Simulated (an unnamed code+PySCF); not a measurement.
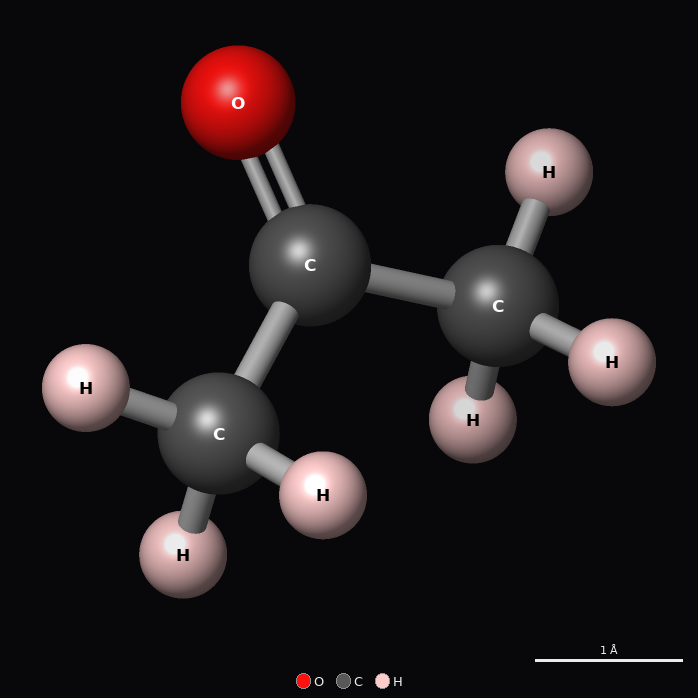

The species is neutral and a spin singlet. Geometry: a fixed input geometry, not necessarily a minimum. Basis: def2-SVP. Computed at fixed atoms with the unnamed code. R, U and RO name restricted, unrestricted and restricted open-shell orbitals; core potentials come with def2 and Stuttgart sets past Kr, some runs use density fitting (about 1 meV), and each entry rests on the lowest determinant that the runs found.

```xyz
10
charge 0, multiplicity 1
O    -0.0093   -0.0033   -1.3942
C    -0.0050    0.0065   -0.1797
C     0.0015    1.2848    0.6009
C     0.0095   -1.2813    0.6113
H    -0.0016    2.1416   -0.0621
H    -0.8923    1.3357    1.2698
H     0.8814    1.3216    1.2637
H    -0.0099   -2.1432   -0.0707
H     0.8937   -1.3339    1.2680
H    -0.8753   -1.3283    1.2628
```

Give total energies (hartree) and correlation energies for R-CCSD(T) (4 frozen); R-MP2 (4 frozen); RHF; U-MP2 (4 frozen); UHF.

```csv
method,energy (Eh),correlation (mEh)
UHF,-191.8172,–
RHF,-191.8172,–
U-MP2 (4 frozen),-192.4167,-599.5
R-MP2 (4 frozen),-192.4167,-599.5
R-CCSD(T) (4 frozen),-192.4764,-659.2
```
